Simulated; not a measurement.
**AgF (NiAs type): Wannier runs under varied settings**

Which of these Wannier inputs for AgF (NiAs type) end well? Each is run as it stands.

Method: plane waves, PAW; the settings change from run to run, as each input shows.

1 further run of the same task is left out (it didn't finish).

### Step 1. Starting point

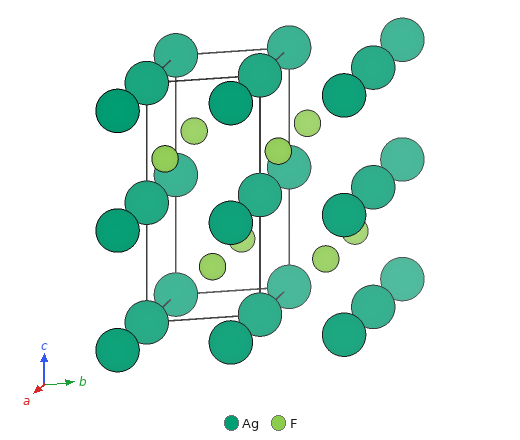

Start, viewed slightly off an axis; silver teal, fluorine green. 2×2×1 cells are drawn. Atoms on the faces are drawn again on the opposite ones.

Coordinates:

```cif
data_structure
_symmetry_space_group_name_H-M 'P 1'
_symmetry_Int_Tables_number 1
_cell_length_a 3.1613
_cell_length_b 3.1613
_cell_length_c 6.6320
_cell_angle_alpha 90.000
_cell_angle_beta 90.000
_cell_angle_gamma 120.000
_cell_volume 57.40
loop_
_atom_site_label
_atom_site_type_symbol
_atom_site_fract_x
_atom_site_fract_y
_atom_site_fract_z
_atom_site_occupancy
Ag1 Ag 0.00000 0.00000 0.00000 1
Ag2 Ag 0.00000 0.00000 0.50000 1
F1 F 0.33333 0.66667 0.25000 1
F2 F 0.66667 0.33333 0.75000 1
```

Cell and atoms come from an earlier r2SCAN relaxation.

### Step 2. Input 1

input.yaml reads:

```yaml
crystal:
  lattice:
    - [3.1613430674, 0.0, 0.0]
    - [-1.5806715337, 2.7378034064, 0.0]
    - [0.0, 0.0, 6.6320387685]
  atoms:
    - { symbol: Ag, position: [0.0, 0.0, 0.0] }
    - { symbol: Ag, position: [0.0, 0.0, 0.5] }
    - { symbol: F, position: [0.3333333333, 0.6666666667, 0.25] }
    - { symbol: F, position: [0.6666666667, 0.3333333333, 0.75] }
kpoints:
  mp_grid: { grid: [9, 9, 4] }
  band_path:
    path:
      - [[0.0, 0.0, 0.0], [0.5, -7.594068722998e-18, 5.412415705209e-20], [0.3333333333333, 0.3333333333333, 1.082483141032e-19], [0.0, 0.0, 0.0], [-4.697588804685e-49, -2.501244229156e-36, 0.5], [0.5, -7.58402523272e-18, 0.5], [0.3333333333333, 0.3333333333333, 0.5], [-4.697588804685e-49, -2.501244229156e-36, 0.5]]
      - [[0.5, -7.58402523272e-18, 0.5], [0.5, -7.594068722998e-18, 5.412415705209e-20]]
      - [[0.3333333333333, 0.3333333333333, 0.5], [0.3333333333333, 0.3333333333333, 1.082483141032e-19]]
    npoints: 10
hamiltonian:
  xc: pbe
scf:
  occupations: { method: fermi_dirac, width: 0.02 }
  n_extra_bands: 16
output:
  forces: false
  stress: false
  eigenvalues: true
  wannier:
    kmesh: [6, 6, 4]
    projections: [{ species: Ag, l: d, shell: 4 }, { species: F, l: p, shell: 2 }]
    minimise: true
    write_hr: true
    conv_tol: 1.0e-08
    max_iter: 3000
    disentanglement: { window: [-0.26, 18.74], frozen_window: [4.74, 10.74] }
```

Started as:

```sh
dft run input.yaml --threads 4 --pin off --max-ram 3686MiB --backend cpu --events-out ev --progress --plain --runs-dir out
```

Output:

```text
Warning: RAYON_NUM_THREADS=4 ignored (pool sized by the plan → 4); use --threads N
scf.n_extra_bands = 16 over 26 filled bands (N_el = 52.0): the run solves 42 bands
Engine: dft, aarch64-unknown-linux-gnu
Pseudopotentials: kind: paw
Pseudopotential: Ag, paw, valence charge 19, recommended cutoff 420 eV (normal), Ag.paw
Pseudopotential: F, paw, valence charge 7, recommended cutoff 420 eV (normal), F.paw
Functional definition: PBE
  parameter kappa = 0.804
  parameter beta = 0.06672455060314922
  exchange = pbe_x(kappa = kappa, mu = beta*pi^2/3)
  correlation = pbe_c(beta = beta)
Crystal: 4 atoms, lattice volume = 57.401 Å³
Basis set: ecut = 420 eV, 1115 PW (Γ)
Bands: 42, of which v1, the nominal top of the filled ones, is band 26 counted from 1 (25 counted from 0)
Symmetry: 24 space group operations
Space group: P63/mmc (ITA 194), of the structure as read, at distance tolerance 3.9e-5 Å
k-points: 36 of 324
Non-local potential: Ag, projectors of the file, l = 0: 3, l = 1: 2, l = 2: 2, l = 3: 1
Non-local potential: F, projectors of the file, l = 0: 2, l = 1: 2, l = 2: 1
PAW form: soft (Blöchl's): semilocal exchange-correlation on the pseudo side does not see the compensation charge
PAW one-centre angular grid: Ag, 590 points (default); XC on 64 Gauss nodes
PAW one-centre angular grid: F, 110 points (default); XC on 64 Gauss nodes
Initial density: superposition of atomic densities (neutral atoms: chi_scale 0, normalization atom), corrected by the library's trained network
Initial wavefunctions: pseudopotential atomic-orbital guess
Functional: x = pbe(κ = 0.804, μ = 0.2195149727645171), c = pbe(β = 0.06672455060314922)
SCF iter   1: F=—  HF=-16795.901278 eV  |F-HF|=—  |Δ(HF+E_count)|=         —  Δρ=1.73e-3  dr2=9.04e-4  ethr=1.77e-3  ⟨swp⟩=5.2  Hψ=6130  notcnv=0  defer=126
preconditioner: auto → LDOS  [insulator: Δε(μ)=0.072 eV  Ē_g=19.952 eV  σ=0.020 eV  W_gap=0.71  n_scr=22 (ndim 8)  ℏωp=29.4 eV  f_vac=0.042  D(μ)=0.46/eV (n_scr^D=2)  ε∞_Penn≈3.2  β→1.0]
SCF iter   2: F=—  HF=-16795.903123 eV  |F-HF|=—  |Δ(HF+E_count)|=   1.84e-3  Δρ=1.89e-3  dr2=1.31e-3  ethr=1.74e-6  ⟨swp⟩=2.2  Hψ=2896  notcnv=0  defer=363
SCF iter   3: F=—  HF=-16795.902773 eV  |F-HF|=—  |Δ(HF+E_count)|=   3.50e-4  Δρ=5.19e-4  dr2=1.09e-4  ethr=1.74e-6  ⟨swp⟩=2.0  Hψ=2073  notcnv=0  defer=363
SCF iter   4: F=—  HF=-16795.902735 eV  |F-HF|=—  |Δ(HF+E_count)|=   3.82e-5  Δρ=1.06e-4  dr2=3.67e-6  ethr=2.10e-7  ⟨swp⟩=2.1  Hψ=1729  notcnv=0  defer=363
SCF iter   5: F=—  HF=-16795.902736 eV  |F-HF|=—  |Δ(HF+E_count)|=   1.43e-6  Δρ=1.05e-5  dr2=4.78e-8  ethr=7.05e-9  ⟨swp⟩=2.0  Hψ=1773  notcnv=0  defer=363
SCF iter   6: F=-16795.902736 eV  HF=-16795.902736 eV  |F-HF|=2.29e-10  |Δ(HF+E_count)|=   2.21e-8  Δρ=1.36e-6  dr2=5.78e-10  ethr=9.20e-11  ⟨swp⟩=7.9  Hψ=6805  notcnv=0
SCF 1 converged in 6 iterations: F = -16795.902736 eV  dr2 = 5.78e-10
NSCF: frozen V_eff on 93 k-points
NSCF: frozen V_eff on 25 k-points
the Wannier pass solved 25 of the 144 points of its mesh, and has the states at the others by symmetry: states obtained by the crystal's operations at points that were solved too leave a residual of 5.20e-13 eV (read by the count's bands and the next), within 5.56e-6 eV
SCF converged after 6 iterations
Free energy (F): -16795.902736 eV
Harris-Foulkes:  -16795.902736 eV  (|F-HF|=2.29e-10)
Internal energy: -16795.901856 eV  (E = F + TS)
E sigma→0 (E₀):  -16795.902296 eV
Entropy (-TS):   -0.000880 eV (-0.220 meV/atom)
Fermi energy:    9.765858 eV
--- Per-component energies (eV) ---
  E_band       = -649.103979
  E_kinetic    = 1468.581281
  E_local      = -6064.429117  (includes V_loc(G=0)·N_el)
  E_nonlocal   = 316.039492
  E_hartree    = 2632.388689
  E_xc         = -525.136238
  E_vxc        = -668.545626  (∫ρ·V_xc dr)
  E_paw        = -8211.839951  (= ΣΔE_a)
  E_vpaw       = -965.531985  (= ΣTr[D̂ρ^β])
  E_aug_tail   = 0.004597  (compensation charges beyond the density's cutoff)
  E_ewald      = -6411.510609
  E_smearing   = -0.000880  (= −TS)
  E_closure    = 0.000000  (closes the sum)
  Σ components = -16795.902736   (vs F -16795.902736, Δ=0.00e0)
--- Band table (eV; the first three rows and the last of 36) ---
  k-point 0: bands = ["-79.4984", "-79.4977", "-43.0436", "-43.0436", "-43.0425", "-43.0425", "-43.0040", "-42.9875", "-12.3699", "-12.2575", "4.0457", "5.9017", "5.9017", "6.0428", "6.8346", "6.8995", "6.8995", "7.6897", "7.6897", "7.9324", "7.9324", "8.0903", "8.5230", "8.5230", "9.2670", "9.2877", "9.2877", "14.0369", "15.1692", "23.2217", "25.2007", "26.3846", "26.3846", "27.4619", "30.1134", "30.1134", "30.1685", "30.2947", "30.6794", "30.6794", "31.7640", "32.7700"]
  k-point 1: bands = ["-79.4983", "-79.4978", "-43.0434", "-43.0434", "-43.0427", "-43.0427", "-43.0016", "-42.9899", "-12.3536", "-12.2741", "4.2313", "5.5030", "5.9976", "5.9976", "6.6482", "6.6482", "7.1696", "7.8539", "7.8539", "7.9470", "7.9473", "7.9473", "8.6101", "8.6101", "9.1745", "9.1745", "9.8015", "12.6592", "16.7572", "21.3730", "26.6852", "26.6852", "27.1739", "27.7493", "28.8213", "28.8213", "29.5795", "30.2847", "32.0107", "32.0107", "32.0454", "32.8970"]
  k-point 2: bands = ["-79.4981", "-79.4981", "-43.0430", "-43.0430", "-43.0430", "-43.0430", "-42.9957", "-42.9957", "-12.3141", "-12.3141", "4.7562", "4.7562", "6.2685", "6.2685", "6.2685", "6.2685", "7.5957", "7.5957", "7.9585", "7.9585", "7.9585", "7.9585", "8.8880", "8.8880", "8.8880", "8.8880", "11.0661", "11.0661", "18.9836", "18.9836", "27.5409", "27.5409", "27.5409", "27.5409", "28.5190", "28.5190", "29.5512", "29.5512", "32.8166", "32.8166", "33.0736", "33.0736"]
  k-point 35: bands = ["-79.4947", "-79.4947", "-43.0736", "-43.0736", "-43.0735", "-43.0735", "-42.9900", "-42.9900", "-12.1071", "-12.1071", "5.0157", "5.0157", "5.3261", "5.3261", "5.4338", "5.4338", "7.8747", "7.8747", "8.1690", "8.1690", "8.4156", "8.4156", "8.5920", "8.5920", "9.7393", "9.7393", "16.9052", "16.9052", "17.5321", "17.5321", "18.3729", "18.3729", "22.8132", "22.8132", "26.0077", "26.0077", "29.4981", "29.4981", "32.7117", "32.7117", "34.1677", "34.1677"]
Error: a combination of the trial orbitals is all but absent from the optimal subspace at ik = 0: its weight there is 3.6e-15 of the largest combination's or less, which the computation cannot tell from zero, so that the projections give no starting gauge (the trial orbitals are those of output.wannier.projections, and ik = 0 is k-point 1 of the .win and .amn files); move output.wannier.disentanglement.frozen_window, whose bands are always kept in the subspace
```

Run time: 8 s. Hardware: 4 threads of Arm Neoverse N1, shared host; peak memory 0.4 GiB.

**Diagnosis.** It ended in an error. Some combination of the trial orbitals has almost no weight, at one k point, in the states chosen from the window. Fix: choose trial orbitals that match the bands, or move the windows as the message advises.

### Step 3. Input 2

Changes to input.yaml since step 2:

```diff
@@ -22,3 +22,3 @@
   occupations: { method: fermi_dirac, width: 0.02 }
-  n_extra_bands: 16
+  n_extra_bands: 6
 output:
@@ -29,3 +29,3 @@
     kmesh: [6, 6, 4]
-    projections: [{ species: Ag, l: d, shell: 4 }, { species: F, l: p, shell: 2 }]
+    projections: [{ species: F, l: p, shell: 2 }]
     minimise: true
@@ -33,3 +33,3 @@
     conv_tol: 1.0e-08
-    max_iter: 3000
-    disentanglement: { window: [-0.26, 18.74], frozen_window: [4.74, 10.74] }
+    max_iter: 1000
+    disentanglement: { window: [1.74, 13.74], frozen_window: [-2.26, 17.74] }
```

Started as:

```sh
dft run input.yaml --threads 4 --pin off --max-ram 3686MiB --backend cpu --events-out ev --progress --plain --runs-dir out
```

Output:

```text
Error: invalid value for `output.wannier.disentanglement.frozen_window`: [-2.26, 17.74] eV must nest inside the outer window [1.74, 13.74] eV
```

Wall time 0.08 s (4 threads of Arm Neoverse N1, shared host); peak memory 0.07 GiB.

Diagnosis: The program refused the input. The frozen window reaches beyond the outer window. Cure: keep the frozen window inside the outer one.

### Step 4. Summary

```tsv
input	settings	ended	fault	time
1	PBE, 16 functions, 6×6×4, window -0.26 to 18.74 eV, frozen 4.74 to 10.74 eV	stopped by an error	some combination of the trial orbitals has almost no weight, at one k point, in the states chosen from the window	8 s
2	PBE, 6 functions, 6×6×4, window 1.74 to 13.74 eV, frozen -2.26 to 17.74 eV	refused	the frozen window reaches beyond the outer window	0.08 s
```

**Reading.** 1 stopped by an error, 1 refused. No run passed without a fault or warning, so no result is quoted.
